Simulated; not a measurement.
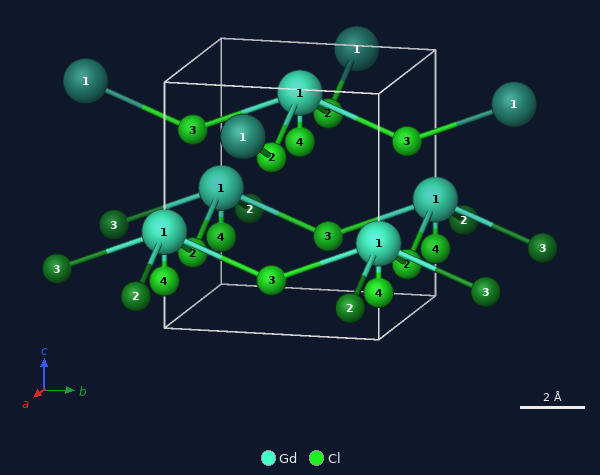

Figure 1. The structure (ball-and-stick view of the cell 2 times as large as that of the calculation, set on its symmetry axes, seen slightly off an axis; neighbours outside the cell are drawn fainter; atoms are numbered from 1 in the order of the input).

# Single-point calculation of GdCl$_{3}$

- system: GdCl$_{3}$ (I4mm, 4 atoms in the cell)
- method: DFT PBE, scalar-relativistic, plane waves, PAW, spin-polarised

The structure was made by a generator, so it may or may not be a known phase. Figures and captions count atoms from 1; the log counts them from 0 in places.

### Output
```
Gd: projections on atomic orbitals take those of the free atom [Kr 4d10] 4f7 5s2 5p6 5d1 6s2, of charge +0.00 (hamiltonian.pseudopotentials.projection_atoms); the dataset's partial waves leave at most 2.5e-4 of an orbital's norm unspanned inside its sphere
Engine: dft, x86_64-unknown-linux-gnu
Pseudopotentials: kind: paw
Pseudopotential: Gd, paw, valence charge 18, recommended cutoff 420 eV (normal), Gd.paw
Pseudopotential: Cl, paw, valence charge 7, recommended cutoff 420 eV (normal), Cl.paw
Functional definition: PBE
  parameter kappa = 0.804
  parameter beta = 0.06672455060314922
  exchange = pbe_x(kappa = kappa, mu = beta*pi^2/3)
  correlation = pbe_c(beta = beta)
Crystal: 4 atoms, lattice volume = 195.173 Å³
Basis set: ecut = 420 eV, 3849 PW (Γ), exchange–correlation on 90×90×90 points (8 copies of the dense FFT grid, shifted against one another)
Bands: 28, of which v1, the nominal top of the filled ones, is band 20 counted from 1 (19 counted from 0)
Symmetry: 8 space group operations
Space group: I4mm (ITA 107), of the structure as read, at distance tolerance 5.8e-5 Å
Magnetic group: BNS 107.227 (UNI 887), of the structure as read, at distance tolerance 5.8e-5 Å
k-points: 13 of 64 (time reversal used)
Non-local potential: Gd, projectors of the file, l = 0: 3, l = 1: 2, l = 2: 2, l = 3: 3
Non-local potential: Cl, projectors of the file, l = 0: 2, l = 1: 2, l = 2: 2
PAW form: soft (Blöchl's): semilocal exchange-correlation on the pseudo side does not see the compensation charge
PAW one-centre angular grid: Gd, 590 points (default); XC on 64 Gauss nodes
PAW one-centre angular grid: Cl, 110 points (default); XC on 64 Gauss nodes
Initial density: superposition of atomic densities (chi_scale 0.1, normalization cell, long waves kept (reshape's long-wave potential 0.01 eV rms))
Starting moments: Σ|m| = 7 μB on 1 of 4 sites
Initial wavefunctions: pseudopotential atomic-orbital guess
Functional: x = pbe(κ = 0.804, μ = 0.2195149727645171), c = pbe(β = 0.06672455060314922)
SCF iter   1: F=—  HF=-12606.113612 eV  |F-HF|=—  |Δ(HF+E_count)|=         —  Δρ=3.54e-1 (↑1.31e-1 ↓3.54e-1)  dr2=7.67e2  dr2_m=2.58e1  M=1.512 μB ∫|m|=1.825 μB  β_m=0.02  ethr=3.10e-3  ⟨swp⟩=6.5  Hψ=4143  notcnv=0
Mixer restart at iter 1: flushing history
preconditioner: auto → none  [metal: Δε(μ)=0.018 eV  Ē_g=8.675 eV  σ=0.100 eV  W_gap=0.10  n_scr=26 (ndim 8)  ℏωp=14.8 eV  f_vac=0.207  D(μ)=12.27/eV (n_scr^D=136)  sad-step TF]
SCF iter   2: F=—  HF=-12588.756969 eV  |F-HF|=—  |Δ(HF+E_count)|=    1.74e1  Δρ=3.38e-1 (↑1.19e-1 ↓3.38e-1)  dr2=6.53e2  dr2_m=2.52e1  M=0.871 μB ∫|m|=1.232 μB  β_m=0.02  ethr=3.10e-3  ⟨swp⟩=3.0  Hψ=1695  notcnv=0  defer=30
Mixer restart at iter 2: flushing history
SCF iter   3: F=—  HF=-12562.066302 eV  |F-HF|=—  |Δ(HF+E_count)|=    2.67e1  Δρ=9.10e-2 (↑9.10e-2 ↓5.91e-2)  dr2=4.54e1  dr2_m=5.12e0  M=5.825 μB ∫|m|=5.825 μB  β_m=0.29  ethr=3.10e-3  ⟨swp⟩=4.3  Hψ=1835  notcnv=0  defer=41
Mixer restart at iter 3: flushing history
SCF iter   4: F=—  HF=-12561.759692 eV  |F-HF|=—  |Δ(HF+E_count)|=   3.07e-1  Δρ=1.13e-1 (↑6.26e-2 ↓1.13e-1)  dr2=6.77e0  dr2_m=1.28e1  M=7.000 μB ∫|m|=7.035 μB  β_m=0.26  ethr=3.10e-3  ⟨swp⟩=4.9  Hψ=1965  notcnv=0  defer=45
Mixer restart at iter 4: flushing history
SCF iter   5: F=—  HF=-12560.261288 eV  |F-HF|=—  |Δ(HF+E_count)|=    1.50e0  Δρ=8.58e-2 (↑5.09e-2 ↓8.58e-2)  dr2=4.26e0  dr2_m=7.67e0  M=7.000 μB ∫|m|=7.029 μB  β_m=0.78  ethr=3.10e-3  ⟨swp⟩=2.9  Hψ=1450  notcnv=0  defer=75
Mixer restart at iter 5: flushing history
SCF iter   6: F=—  HF=-12557.590112 eV  |F-HF|=—  |Δ(HF+E_count)|=    2.67e0  Δρ=1.87e-2 (↑1.85e-2 ↓1.87e-2)  dr2=1.70e0  dr2_m=3.32e-1  M=6.954 μB ∫|m|=6.957 μB  β_m=0.27  ethr=3.10e-3  ⟨swp⟩=3.2  Hψ=1650  notcnv=0  defer=78
Mixer restart at iter 6: flushing history
SCF iter   7: F=—  HF=-12557.880782 eV  |F-HF|=—  |Δ(HF+E_count)|=   2.91e-1  Δρ=2.06e-2 (↑1.43e-2 ↓2.06e-2)  dr2=8.63e-1  dr2_m=3.40e-1  M=7.000 μB ∫|m|=7.007 μB  β_m=1.00  ethr=3.10e-3  ⟨swp⟩=2.0  Hψ=1047  notcnv=0  defer=58
SCF iter   8: F=—  HF=-12559.020394 eV  |F-HF|=—  |Δ(HF+E_count)|=    1.14e0  Δρ=4.29e-2 (↑9.85e-3 ↓4.29e-2)  dr2=7.31e0  dr2_m=6.55e-1  M=6.454 μB ∫|m|=6.457 μB  β_m=0.21  ethr=2.21e-3  ⟨swp⟩=2.2  Hψ=1164  notcnv=0  defer=58
Mixer restart at iter 8: flushing history
SCF iter   9: F=—  HF=-12560.967879 eV  |F-HF|=—  |Δ(HF+E_count)|=    1.95e0  Δρ=3.12e-2 (↑1.87e-2 ↓3.12e-2)  dr2=5.68e0  dr2_m=1.16e-1  M=7.000 μB ∫|m|=7.012 μB  β_m=0.41  ethr=2.21e-3  ⟨swp⟩=5.2  Hψ=2188  notcnv=0  defer=49
Mixer restart at iter 9: flushing history
SCF iter  10: F=—  HF=-12560.089945 eV  |F-HF|=—  |Δ(HF+E_count)|=   8.78e-1  Δρ=1.61e-2 (↑5.68e-3 ↓1.61e-2)  dr2=1.02e0  dr2_m=6.08e-2  M=7.000 μB ∫|m|=7.016 μB  β_m=1.00  ethr=2.21e-3  ⟨swp⟩=4.4  Hψ=1796  notcnv=0  defer=75
SCF iter  11: F=—  HF=-12560.345315 eV  |F-HF|=—  |Δ(HF+E_count)|=   2.55e-1  Δρ=4.06e-3 (↑4.06e-3 ↓2.88e-3)  dr2=4.45e-2  dr2_m=5.17e-3  M=7.000 μB ∫|m|=7.010 μB  β_m=0.30  ethr=2.21e-3  ⟨swp⟩=3.5  Hψ=1440  notcnv=0  defer=78
SCF iter  12: F=—  HF=-12560.712650 eV  |F-HF|=—  |Δ(HF+E_count)|=   3.67e-1  Δρ=2.73e-3 (↑2.73e-3 ↓2.02e-3)  dr2=2.26e-2  dr2_m=1.61e-3  M=7.000 μB ∫|m|=7.011 μB  β_m=1.00  ethr=1.14e-4  ⟨swp⟩=2.5  Hψ=1457  notcnv=0  defer=78
SCF iter  13: F=—  HF=-12560.906875 eV  |F-HF|=—  |Δ(HF+E_count)|=   1.94e-1  Δρ=5.74e-4 (↑5.57e-4 ↓5.74e-4)  dr2=1.23e-3  dr2_m=5.96e-5  M=7.000 μB ∫|m|=7.012 μB  β_m=0.30  ethr=5.80e-5  ⟨swp⟩=2.0  Hψ=1271  notcnv=0  defer=78
SCF iter  14: F=—  HF=-12560.994052 eV  |F-HF|=—  |Δ(HF+E_count)|=   8.72e-2  Δρ=5.50e-4 (↑3.30e-4 ↓5.50e-4)  dr2=6.40e-4  dr2_m=1.01e-4  M=7.000 μB ∫|m|=7.012 μB  β_m=1.00  ethr=3.15e-6  ⟨swp⟩=2.0  Hψ=1187  notcnv=0  defer=78
SCF iter  15: F=—  HF=-12561.037127 eV  |F-HF|=—  |Δ(HF+E_count)|=   4.31e-2  Δρ=1.69e-4 (↑1.10e-4 ↓1.69e-4)  dr2=8.05e-5  dr2_m=1.06e-5  M=7.000 μB ∫|m|=7.012 μB  β_m=0.30  ethr=1.64e-6  ⟨swp⟩=2.0  Hψ=1197  notcnv=0  defer=78
Mixer restart at iter 15: flushing history
spin-set hold released at iteration 15 (settled: charge residual and site-moment steps within their bounds): the magnetisation degrees of freedom join the quasi-Newton model from the next iteration; the mixer history was flushed
SCF iter  16: F=—  HF=-12561.059553 eV  |F-HF|=—  |Δ(HF+E_count)|=   2.24e-2  Δρ=1.65e-4 (↑8.96e-5 ↓1.65e-4)  dr2=2.92e-5  dr2_m=1.83e-5  M=7.000 μB ∫|m|=7.012 μB  β_m=0.65  ethr=2.06e-7  ⟨swp⟩=2.4  Hψ=1202  notcnv=0  defer=78
SCF iter  17: F=—  HF=-12561.082738 eV  |F-HF|=—  |Δ(HF+E_count)|=   2.32e-2  Δρ=5.37e-4 (↑3.01e-4 ↓5.37e-4)  dr2=1.36e-3  dr2_m=4.93e-5  M=7.000 μB ∫|m|=7.013 μB  β_m=0.54  ethr=7.49e-8  ⟨swp⟩=3.0  Hψ=1774  notcnv=0  defer=78
SCF iter  18: F=—  HF=-12561.082569 eV  |F-HF|=—  |Δ(HF+E_count)|=   1.69e-4  Δρ=2.65e-4 (↑1.67e-4 ↓2.65e-4)  dr2=5.43e-4  dr2_m=1.09e-5  M=7.000 μB ∫|m|=7.013 μB  β_m=0.44  ethr=7.49e-8  ⟨swp⟩=3.7  Hψ=1716  notcnv=0  defer=78
SCF iter  19: F=—  HF=-12561.082461 eV  |F-HF|=—  |Δ(HF+E_count)|=   1.08e-4  Δρ=6.61e-5 (↑6.41e-5 ↓6.61e-5)  dr2=4.21e-5  dr2_m=1.55e-6  M=7.000 μB ∫|m|=7.013 μB  β_m=0.48  ethr=7.49e-8  ⟨swp⟩=3.0  Hψ=1316  notcnv=0  defer=78
SCF iter  20: F=—  HF=-12561.082470 eV  |F-HF|=—  |Δ(HF+E_count)|=   8.89e-6  Δρ=2.53e-5 (↑1.90e-5 ↓2.53e-5)  dr2=2.87e-6  dr2_m=4.79e-7  M=7.000 μB ∫|m|=7.013 μB  β_m=0.54  ethr=7.49e-8  ⟨swp⟩=2.5  Hψ=1092  notcnv=0  defer=78
SCF iter  21: F=—  HF=-12561.082470 eV  |F-HF|=—  |Δ(HF+E_count)|=   2.07e-8  Δρ=7.18e-6 (↑6.66e-6 ↓7.18e-6)  dr2=1.25e-7  dr2_m=4.80e-8  M=7.000 μB ∫|m|=7.013 μB  β_m=0.50  ethr=7.36e-9  ⟨swp⟩=2.1  Hψ=1087  notcnv=0  defer=78
SCF iter  22: F=-12561.082470 eV  HF=-12561.082470 eV  |F-HF|=2.95e-9  |Δ(HF+E_count)|=   3.83e-8  Δρ=3.18e-6 (↑2.26e-6 ↓3.18e-6)  dr2=1.09e-8  dr2_m=1.04e-8  M=7.000 μB ∫|m|=7.013 μB  ethr=2.56e-10  ⟨swp⟩=13.7  Hψ=4155  notcnv=0
SCF 1 converged in 22 iterations: F = -12561.082470 eV  dr2 = 1.09e-8
  greatest PAW one-centre occupation: 1.002 electrons in one spin orbital (limit 2), on the Gd atom at site 0 (counted from 0), in its partial waves of l = 0
```

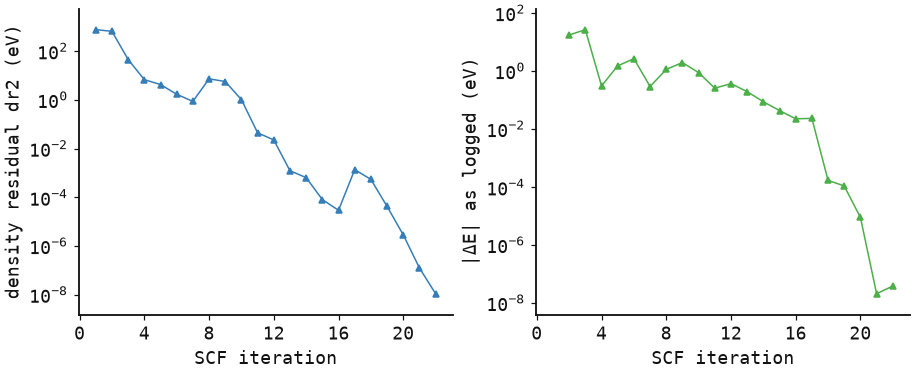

Figure 2. Convergence of the self-consistent field: density residual dr2 and size of the energy change against the SCF iteration. The residual falls unevenly and jumps up by a factor of two or more 2 times on the way down.

```
SCF converged after 22 iterations
Magnetization: 7.0000 μB (23.0000 up, 16.0000 down)
Absolute magnetization: 7.0135 μB (∫|ρ↑−ρ↓|, with the PAW one-centre terms)
Spin contamination: 0.0091 ħ² per cell (⟨S²⟩ above its minimum at these occupations)
Per-site moments (μB) at R_I (Å): [(5.690549753190747, 0.6557659238373598), (0.019575316047048322, 1.4483664951424464), (0.01957531604704785, 1.4483664951424464), (0.05700531192252558, 0.6557659238373598)]
Free energy (F): -12561.082470 eV
Harris-Foulkes:  -12561.082470 eV  (|F-HF|=2.95e-9)
Internal energy: -12561.082470 eV  (E = F + TS)
E sigma→0 (E₀):  -12561.082470 eV
Fermi energy:    0.610970 eV
--- Per-component energies (eV) ---
  E_band       = -368.782275
  E_kinetic    = 910.207743
  E_local      = -4951.534842  (includes V_loc(G=0)·N_el)
  E_nonlocal   = 390.726333
  E_hartree    = 2005.284372
  E_xc         = -557.654867
  E_vxc        = -622.584429  (∫ρ·V_xc dr)
  E_paw        = -8435.661098  (= ΣΔE_a)
  E_vpaw       = -106.171445  (= ΣTr[D̂ρ^β])
  E_aug_tail   = 0.000273  (compensation charges beyond the density's cutoff)
  E_ewald      = -1922.450384
  E_smearing   = -0.000000  (= −TS)
  E_closure    = -0.000000  (closes the sum)
  Σ components = -12561.082470   (vs F -12561.082470, Δ=0.00e0)
--- Forces (eV/Å), atoms counted from 1 ---
  atom   1  Gd    -0.00000000    -0.00000000    58.91761815
  atom   2  Cl     0.00000000     0.00000000     0.25393539
  atom   3  Cl    -0.00000000     0.00000000     0.25393539
  atom   4  Cl     0.00000000     0.00000000   -59.42568977
  max |Σ_I F_I| component: 2.01e-4 eV/Å
--- Stress (GPa, compression-positive) ---
       -5.030720       0.000000      -0.000000
        0.000000      -5.030720       0.000000
       -0.000000       0.000000      75.988805
  P = ⅓ Tr σ = 21.9758 GPa (219.758 kbar)
--- Band table (eV; the first three rows and the last of 26) ---
  k-point 0 ↑: bands = ["-45.7966", "-27.3840", "-22.4550", "-22.4550", "-14.3702", "-12.2526", "-12.1534", "-7.4266", "-7.4266", "-4.8250", "-3.6447", "-3.6326", "-3.4501", "-3.4501", "-3.0824", "-3.0824", "-1.5547", "-0.8596", "-0.5965", "-0.5965", "-0.4281", "-0.4281", "0.0878", "1.9771", "2.5683", "2.9861", "4.1034", "4.1034"]
  k-point 1 ↑: bands = ["-45.7966", "-27.3840", "-22.4553", "-22.4551", "-14.3652", "-12.2541", "-12.1605", "-7.4104", "-7.4071", "-4.8336", "-3.6453", "-3.6365", "-3.4495", "-3.4494", "-3.0493", "-3.0487", "-1.5591", "-0.9301", "-0.8652", "-0.7312", "-0.5438", "-0.3572", "0.1106", "2.4007", "2.7289", "3.1366", "3.8210", "4.0763"]
  k-point 2 ↑: bands = ["-45.7966", "-27.3841", "-22.4555", "-22.4551", "-14.3602", "-12.2555", "-12.1675", "-7.3943", "-7.3872", "-4.8425", "-3.6460", "-3.6402", "-3.4490", "-3.4487", "-3.0143", "-3.0107", "-1.5653", "-1.1994", "-0.8722", "-0.8587", "-0.6473", "-0.2825", "0.1228", "2.7686", "2.9801", "3.2869", "3.4533", "4.0399"]
  k-point 12 ↓: bands = ["-43.1128", "-25.7141", "-20.4505", "-20.4505", "-13.6309", "-12.2233", "-12.1408", "-6.6300", "-6.6300", "-2.5222", "-1.0224", "-0.8773", "-0.8773", "-0.3460", "-0.3460", "0.1385", "1.0911", "1.1101", "1.3583", "1.4734", "1.4734", "1.5403", "1.5403", "3.2515", "3.5791", "3.6592", "4.5366", "4.5366"]
--- Löwdin populations: 4 sites ---
  site symbol       q [e]    m [muB]
     0     Gd     17.3379     6.7106
     1     Cl      7.6469     0.0182
     2     Cl      7.6469     0.0182
     3     Cl      5.9858     0.2476
  spilling = 0.009806 (of n_electrons = 39.000000)
```

### File populations.tsv
```
# site	symbol	l	j	q_up	q_dn
# orbitals = lowdin
# n_electrons = 39.000000
# spilling = 0.009806
# projection_atom_Gd: [Kr 4d10] 4f7 5s2 5p6 5d1 6s2
0	Gd	0_5S	-	0.977916	0.969788
0	Gd	0_6S	-	0.173212	0.157859
0	Gd	1_5P	-	2.936096	2.906078
0	Gd	2_5D	-	0.983766	0.821958
0	Gd	3_4F	-	6.953245	0.457976
1	Cl	0_3S	-	0.986740	0.986316
1	Cl	1_3P	-	2.845850	2.828035
2	Cl	0_3S	-	0.986740	0.986316
2	Cl	1_3P	-	2.845850	2.828035
3	Cl	0_3S	-	0.842803	0.840755
3	Cl	1_3P	-	2.273890	2.028336
```

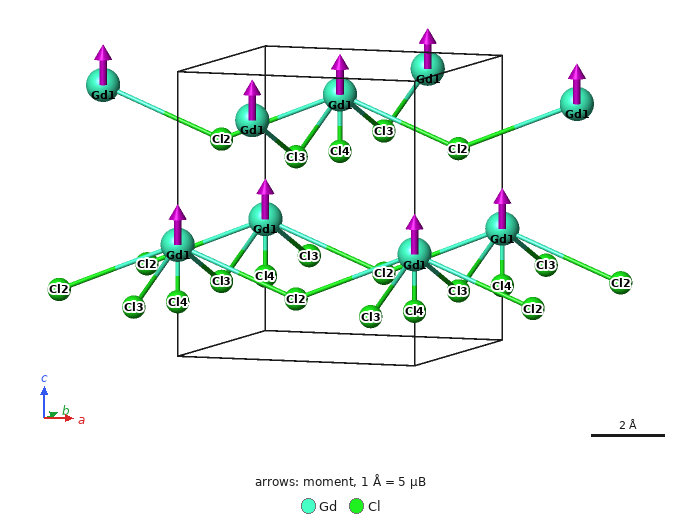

Figure 3. Magnetic moments of the sites as pink arrows (ball-and-stick view of the cell 2 times as large as that of the calculation, set on its symmetry axes, seen slightly off an axis; bonded neighbours outside the cell are drawn too; atoms are numbered from 1 in the order of the input); small moments hardly show. The run is collinear, so the axis drawn is arbitrary. Site moments: Gd1 (5.69 μB); Cl4 (0.06 μB). They are counted near the atoms and needn't add up to the moment of the cell.

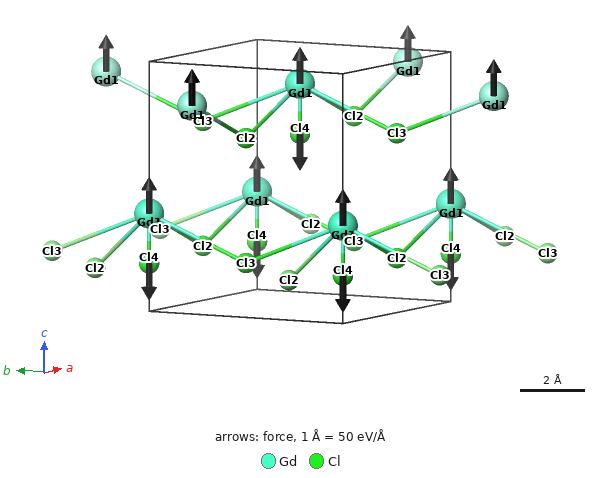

Figure 4. Forces on the atoms as black arrows (ball-and-stick view of the cell 2 times as large as that of the calculation, set on its symmetry axes, seen at an oblique angle; neighbours outside the cell are drawn fainter; atoms are numbered from 1 in the order of the input); the smallest are left out. The largest act on Cl4 (59.43 eV/Å); Gd1 (58.92 eV/Å). The geometry is not a stationary point of this energy.

The run was set up as follows.

### Input file
```yaml
crystal:
  lattice:
    - [-3.50492556, 3.50492556, 3.97194127]
    - [3.50492556, -3.50492556, 3.97194127]
    - [3.50492556, 3.50492556, -3.97194127]
  atoms:
    - { symbol: Gd, position: [0.39165351, 0.39165351, 0.0], spin: 7.0 }
    - { symbol: Cl, position: [0.217927, 0.717927, 0.5] }
    - { symbol: Cl, position: [0.717927, 0.217927, 0.5] }
    - { symbol: Cl, position: [0.19153278, 0.19153278, 0.0] }
basis:
  ecutwfc: 420
kpoints:
  mp_grid: { grid: [4, 4, 4] }
hamiltonian:
  xc: pbe
scf:
  occupations: { method: gaussian, width: 0.1 }
  lower_state_search: "off"
output:
  forces: true
  stress: true
  eigenvalues: true
  populations: true
magnetization:
  spin_polarized: true
```

Launch command:
```bash
dft run input.yaml --threads 1 --pin off --max-ram 2560MiB --backend cpu --events-out ev --progress --plain --runs-dir out
```

### Summary

```csv
quantity,value
outcome,converged
space group (tolerance 0.01 Å),I4mm (107)
electrons treated,39
free energy,−12561.0825 eV
Fermi energy,0.611 eV
gap on the k-point mesh,0.95 eV
net moment of the cell,7.00 μB
integrated absolute moment,7.01 μB
pressure,21.98 GPa
largest force (length of the vector),59.426 eV/Å
hardware,"1 thread of Intel Xeon @ 2.90GHz (Ice Lake), 64 GiB of memory available, shared host"
wall time,27 s
peak memory,0.49 GiB
```

Semilocal DFT without U tends to delocalise the f electrons of such compounds and to underestimate the gap.
